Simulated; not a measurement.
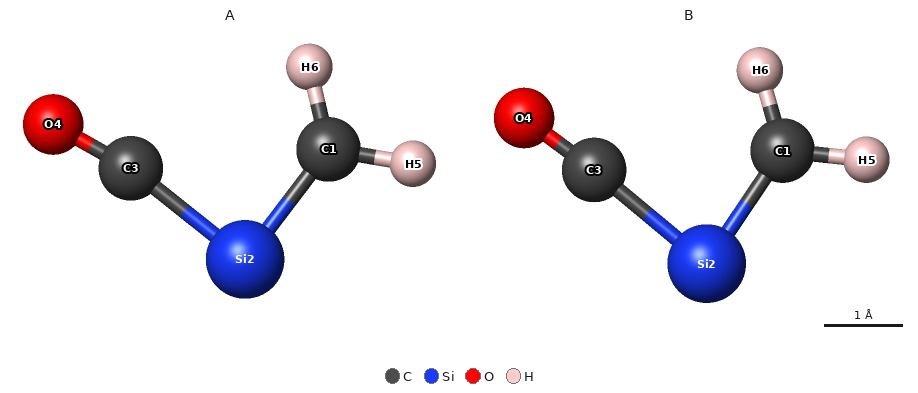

Two geometries of C$_{2}$H$_{2}$OSi, drawn at one scale. One is the start of a relaxation, the other its converged end. The picture is a ball-and-stick view, seen face on.

Method: RKS PBE0-D4/def2-TZVP. Settings: force threshold 0.005 eV/Å; at most 200 steps.

Question: Which one is relaxed?

Answer: Structure B is the relaxed one. The atom that moves furthest after the best rigid fit is O4 (0.17 Å). By element the largest moves are O 0.17 Å, H 0.12 Å, C 0.06 Å, Si 0.06 Å. Some distances before and after: C3–O4 1.157 → 1.133 Å, C1–Si2 1.789 → 1.766 Å, C1–H6 1.103 → 1.085 Å, C1–H5 1.106 → 1.090 Å. Bond angles that change, for instance: Si2–C3–O4 170.9° → 176.8°, C1–Si2–C3 88.3° → 83.8°. Over 9 accepted moves (11 points after the start) the energy falls by 0.062 eV. Largest force component: 1.8 eV/Å at the start, 0.0011 eV/Å at the end. The line search rejected the trial steps at points 3, 10 of the run, counted from 0. The run took 21 s on 2 threads of Intel Xeon 6975P-C (shared host).
